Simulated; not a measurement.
# Run report: AlB2H5, geometry relaxation (part 1 of 2)

System: AlB2H5.
Method: RKS B3LYP-D4/6-31G.

It belongs to a series of runs on one base structure; here: end point B relaxed. Figures and captions count atoms from 1; the log counts them from 0 in places.

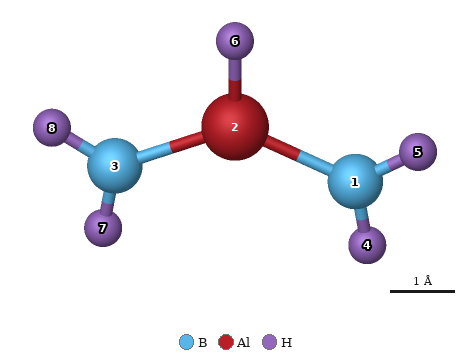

**Figure 1.** The starting structure (ball-and-stick view, seen at a tilt; atoms are numbered from 1 in the order of the input). Sticks mark near contacts.

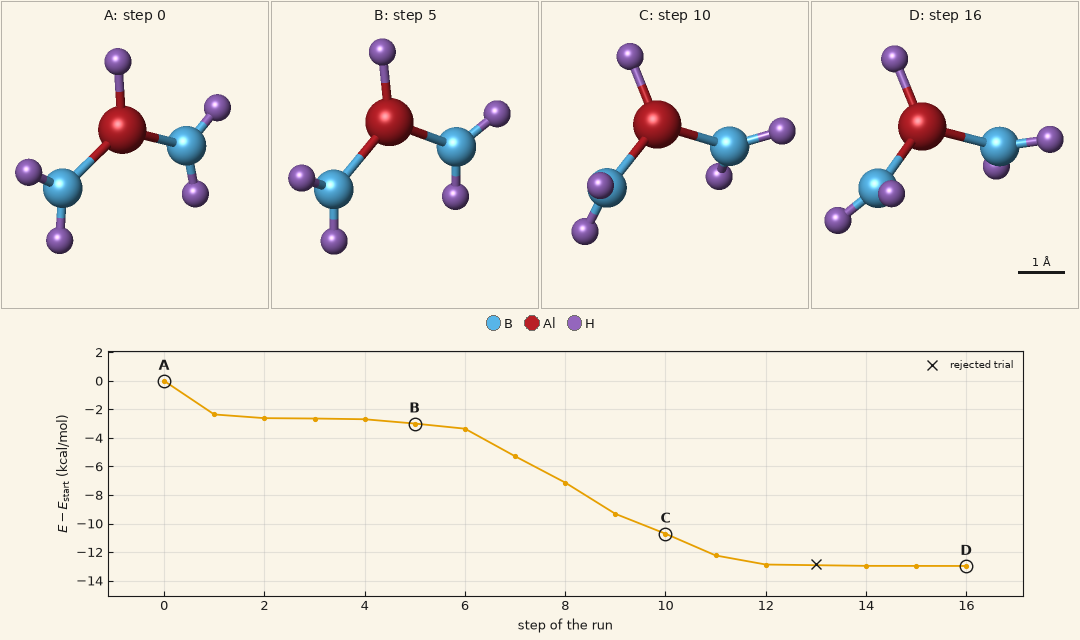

**Figure 2.** Frames of the relaxation (ball-and-stick view, seen at a tilt) above the curves, on which the letters mark them (the first geometry is step 0 here and step 1 in the log).

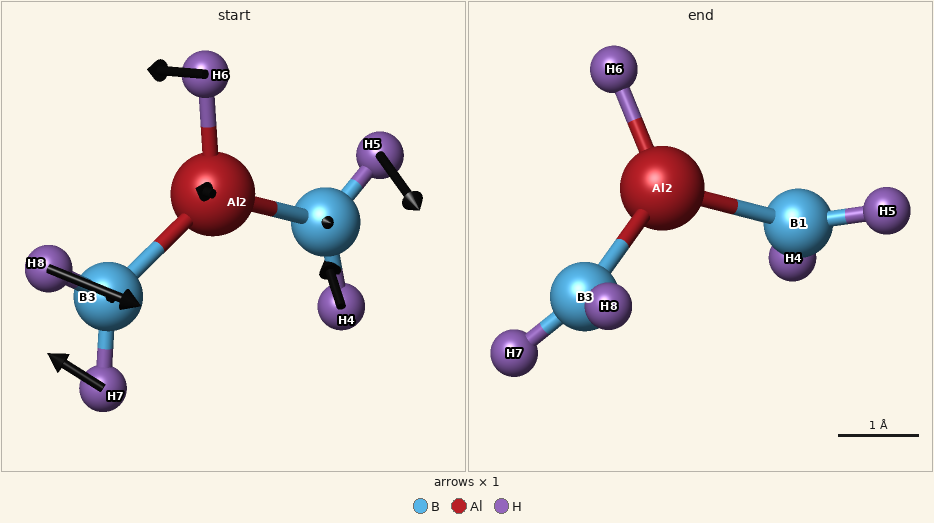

**Figure 3.** Before (left) and after (right) the relaxation, at one scale (ball-and-stick view, seen at a tilt). The black arrows give the displacements, at true length. H8 moves most after the best rigid fit: 1.32 Å. By element the largest moves are H 1.32 Å, Al 0.32 Å, B 0.14 Å. Among the contacts that change: Al2–H6 1.584 → 1.623 Å, Al2–B3 2.102 → 2.123 Å, B1–H4 1.183 → 1.200 Å. Among the angles that change: B1–Al2–B3 131.4° → 125.0°, B3–Al2–H6 114.2° → 117.5°, B1–Al2–H6 114.4° → 117.5°. After 16 geometry steps the energy has fallen by 13.0 kcal/mol. Largest force component: 0.5 eV/Å at the start, 0.0014 eV/Å at the end. The line search rejected the trial step at point 13 (counted from 0) and went back. (Atoms are counted from 1 in the order of the input.)

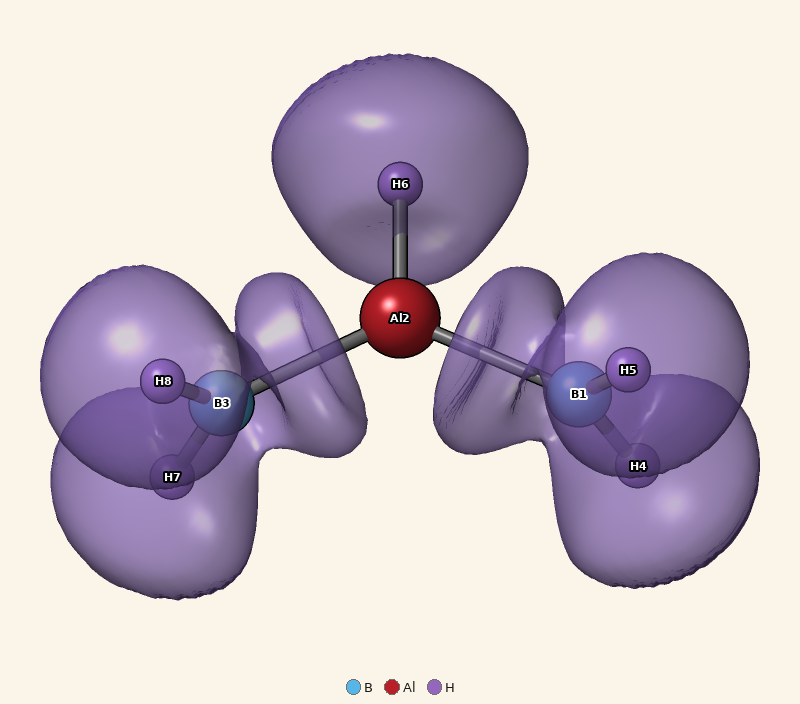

**Figure 4.** Isosurface of the ELF at 0.75 (purple), seen at a tilt. Core shells and regions of very low density are left out. Values along some short contacts: Al–B (2.12 Å): the ELF peaks at about 1 between the atoms (a shared electron pair).

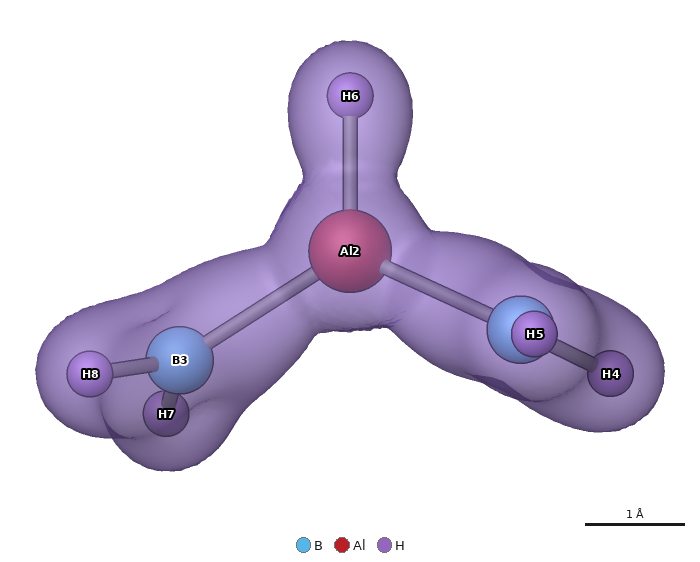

**Figure 5.** Isosurface of the total electron density at 0.3 e/Å³ (purple), seen at a tilt. At this value the surface is in one piece. On the grid the lowest density along these lines, outside the cores, is 0.44 e/Å³ (Al–B, 2.12 Å), 1.1 e/Å³ (B–H, 1.20 Å) and 0.43 e/Å³ (Al–H, 1.62 Å).

These pictures come from the run below.

Input file:
```yaml
crystal:
  periodic: [false, false, false]
  atoms:
    - { symbol: B, position_ang: [-1.22006, 0.86765, -1.22862] }
    - { symbol: Al, position_ang: [0.25405, 0.47943, 0.21858] }
    - { symbol: B, position_ang: [0.97613, -1.32505, 1.01921] }
    - { symbol: H, position_ang: [-1.84345, 0.01895, -1.7678] }
    - { symbol: H, position_ang: [-1.51389, 1.95345, -1.58785] }
    - { symbol: H, position_ang: [0.94475, 1.77559, 0.81159] }
    - { symbol: H, position_ang: [0.5738, -2.38692, 0.6953] }
    - { symbol: H, position_ang: [1.82493, -1.38404, 1.84087] }
basis:
  gaussian: { orbitals: "6-31G" }
hamiltonian:
  xc: b3lyp
  dispersion: d4
relax:
  f_tol: 0.015
  max_steps: 40
output:
  orbitals: {}
```

Launched with:
```bash
dft run input.yaml --threads 1 --pin off --max-ram 2048MiB --backend cpu --events-out ev --progress --plain --runs-dir out
```

What the program printed:
```
The last accepted step is kept in [file] (removed where the run ends without a failure and the disk answers)
Engine: dft, x86_64-unknown-linux-gnu
Functional definition: B3LYP
  parameter a0 = 0.2
  parameter ax = 0.72
  parameter ac = 0.81
  exchange = (1 - a0 - ax)*slater_x + ax*b88_x + a0*exact_x
  correlation = (1 - ac)*vwn_rpa_c + ac*lyp_c
582 factors; integrals over basis functions are off by at most 2.0e-4 eV
mean field evaluation 1: about -8026.0572 eV, gradient 1.8e1 eV
mean field evaluation 2: about -8026.9004 eV, gradient 1.1e1 eV
mean field evaluation 4: about -8027.3920 eV, gradient 1.8e-1 eV
mean field evaluation 8: about -8027.3884 eV, gradient 2.8e-4 eV
mean field -8027.38835085 eV, -295.0010807346 hartree, gradient 3.4e-5 eV, S^2 0.000000; 0 other end points of the search recorded, 0 dependent functions left out
the calculation of the forces begins
reference -8027.38861653 eV, -295.0010904981 hartree; 14, 14 occupied and 27, 27 virtual orbitals, 582 factors
relax step   1: F+E_penalty+E_count = -8027.55760811 eV  Δ(F+E_penalty+E_count) = +0.000e0 eV  max|allowed force component| = 5.019e-1 eV/Å  Δτ_max = 0.0000 Å  (19 SCF iters, accepted)
these checks for a lower state are left out or cut short: starts, cluster_reference, orbital_swaps, neighbouring_geometries, increment
582 factors; integrals over basis functions are off by at most 2.1e-4 eV
mean field evaluation 16: about -8027.4927 eV, gradient 1.6e-5 eV
mean field -8027.49265096 eV, -295.0049136927 hartree, gradient 1.6e-5 eV, S^2 0.000000; 0 other end points of the search recorded, 0 dependent functions left out
[... from here on the field's lines of each further geometry are left out, up to the last ...]
relax step   2: F+E_penalty+E_count = -8027.65964888 eV  Δ(F+E_penalty+E_count) = -1.020e-1 eV  max|allowed force component| = 1.341e-1 eV/Å  Δτ_max = 0.1335 Å  (21 SCF iters, accepted)
relax step   3: F+E_penalty+E_count = -8027.67092114 eV  Δ(F+E_penalty+E_count) = -1.127e-2 eV  max|allowed force component| = 2.466e-2 eV/Å  Δτ_max = 0.0536 Å  (21 SCF iters, accepted)
relax step   4: F+E_penalty+E_count = -8027.67204762 eV  Δ(F+E_penalty+E_count) = -1.126e-3 eV  max|allowed force component| = 2.018e-2 eV/Å  Δτ_max = 0.0169 Å  (20 SCF iters, accepted)
relax step   5: F+E_penalty+E_count = -8027.67426810 eV  Δ(F+E_penalty+E_count) = -2.220e-3 eV  max|allowed force component| = 9.351e-2 eV/Å  Δτ_max = 0.0562 Å  (21 SCF iters, accepted)
relax step   6: F+E_penalty+E_count = -8027.68735482 eV  Δ(F+E_penalty+E_count) = -1.309e-2 eV  max|allowed force component| = 2.646e-1 eV/Å  Δτ_max = 0.1993 Å  (24 SCF iters, accepted)
relax step   7: F+E_penalty+E_count = -8027.70293268 eV  Δ(F+E_penalty+E_count) = -1.558e-2 eV  max|allowed force component| = 7.336e-1 eV/Å  Δτ_max = 0.1977 Å  (25 SCF iters, accepted)
relax step   8: F+E_penalty+E_count = -8027.78666942 eV  Δ(F+E_penalty+E_count) = -8.374e-2 eV  max|allowed force component| = 5.790e-1 eV/Å  Δτ_max = 0.1995 Å  (24 SCF iters, accepted)
relax step   9: F+E_penalty+E_count = -8027.86670676 eV  Δ(F+E_penalty+E_count) = -8.004e-2 eV  max|allowed force component| = 6.159e-1 eV/Å  Δτ_max = 0.1953 Å  (24 SCF iters, accepted)
relax step  10: F+E_penalty+E_count = -8027.96160741 eV  Δ(F+E_penalty+E_count) = -9.490e-2 eV  max|allowed force component| = 4.540e-1 eV/Å  Δτ_max = 0.2000 Å  (24 SCF iters, accepted)
relax step  11: F+E_penalty+E_count = -8028.02199711 eV  Δ(F+E_penalty+E_count) = -6.039e-2 eV  max|allowed force component| = 4.216e-1 eV/Å  Δτ_max = 0.1949 Å  (24 SCF iters, accepted)
relax step  12: F+E_penalty+E_count = -8028.08805689 eV  Δ(F+E_penalty+E_count) = -6.606e-2 eV  max|allowed force component| = 1.418e-1 eV/Å  Δτ_max = 0.1992 Å  (24 SCF iters, accepted)
relax step  13: F+E_penalty+E_count = -8028.11565898 eV  Δ(F+E_penalty+E_count) = -2.760e-2 eV  max|allowed force component| = 1.047e-1 eV/Å  Δτ_max = 0.1998 Å  (24 SCF iters, accepted)
relax step  14: F+E_penalty+E_count = -8028.11301990 eV  Δ(F+E_penalty+E_count) = +2.639e-3 eV  max|allowed force component| = 1.352e-1 eV/Å  Δτ_max = 0.1717 Å  (24 SCF iters, rejected (line search))
relax step  15: F+E_penalty+E_count = -8028.11968572 eV  Δ(F+E_penalty+E_count) = -4.027e-3 eV  max|allowed force component| = 1.437e-2 eV/Å  Δτ_max = 0.0821 Å  (21 SCF iters, accepted)
relax step  16: F+E_penalty+E_count = -8028.11985427 eV  Δ(F+E_penalty+E_count) = -1.685e-4 eV  max|allowed force component| = 2.454e-2 eV/Å  Δτ_max = 0.0178 Å  (22 SCF iters, accepted)
the calculation of the forces begins
reference -8027.95203804 eV, -295.0217958565 hartree; 14, 14 occupied and 27, 27 virtual orbitals, 582 factors
relax step  17: F+E_penalty+E_count = -8028.11999784 eV  Δ(F+E_penalty+E_count) = -1.436e-4 eV  max|allowed force component| = 1.420e-3 eV/Å  Δτ_max = 0.0076 Å  (19 SCF iters, accepted)
582 factors; integrals over basis functions are off by at most 2.3e-4 eV
mean field -8027.95176935 eV, -295.0217859825 hartree, gradient 1.9e-5 eV, S^2 0.000000; 1 other end points of the search recorded, 0 dependent functions left out
the calculation of the forces begins
reference -8027.95203804 eV, -295.0217958565 hartree; 14, 14 occupied and 27, 27 virtual orbitals, 582 factors
Total energy: -8028.12026652 eV, -295.0279781393 hartree
Atom 0 at    -1.094987     0.860799    -1.301569 Å, force    -0.000235     0.000811    -0.000258 eV/Å
Atom 1 at     0.039168     0.505053     0.456954 Å, force    -0.000252    -0.000189     0.000117 eV/Å
Atom 2 at     1.060388    -1.301420     0.903146 Å, force     0.000748    -0.001231     0.000529 eV/Å
Atom 3 at    -2.266801     0.611814    -1.373983 Å, force    -0.000099    -0.000034    -0.000055 eV/Å
Atom 4 at    -0.611484     1.320053    -2.299423 Å, force     0.000159    -0.000061     0.000822 eV/Å
Atom 5 at     0.131162     1.706253     1.544259 Å, force     0.000488    -0.001420    -0.001324 eV/Å
Atom 6 at     0.541253    -2.205229     1.498220 Å, force     0.000070     0.000939    -0.000195 eV/Å
Atom 7 at     2.197561    -1.498264     0.573675 Å, force    -0.000878     0.001185     0.000364 eV/Å
Dipole moment:    -0.005934    -0.079862    -0.072376 e Å
```

The B3LYP-D4/6-31G relaxation behind this (8 atoms in its input) needed 30 s (wall time) on one thread of Intel Xeon Platinum 8488C (Sapphire Rapids), with a peak memory of 0.12 GiB. The host was shared with other jobs. The program was a development build.
